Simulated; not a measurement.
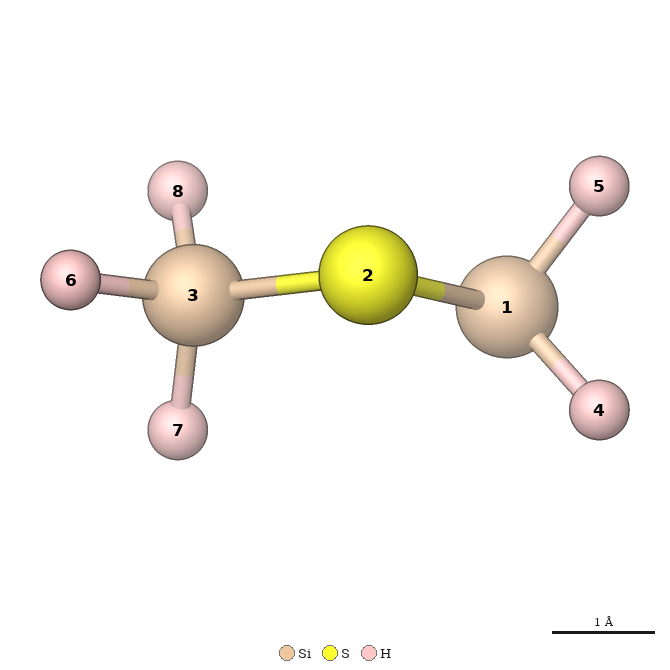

Orthographic view. Atoms fade into the background with distance from the viewer. State: charge −1, singlet. Computed geometry: PBE0-D4/def2-TZVPD optimisation. No frequency run is at hand to confirm it as a minimum.

Write a Z-matrix (Å, degrees) in the order of the atom numbers, with these reference atoms: 2 to 1; 3 to 2, 1; 4 to 1, 2, 3; 5 to 1, 4, 2; 6 to 3, 2, 1; 7 to 3, 6, 2; 8 to 3, 7, 6.

```
Si 
S    1   2.299
Si   2   2.089   1    92.4
H    1   1.534   2    95.0   3  -132.8
H    1   1.534   4    94.1   2    95.4
H    3   1.507   2   109.3   1   179.9
H    3   1.494   6   105.5   2   123.7
H    3   1.494   7   106.6   6  -111.8
```

Timing: the PBE0-D4/def2-TZVPD relaxation behind this (8 atoms in its input) needed 29 s of wall time on 2 threads of Intel Xeon 6975P-C. The host was shared, so the time is rough. The program was a development build.
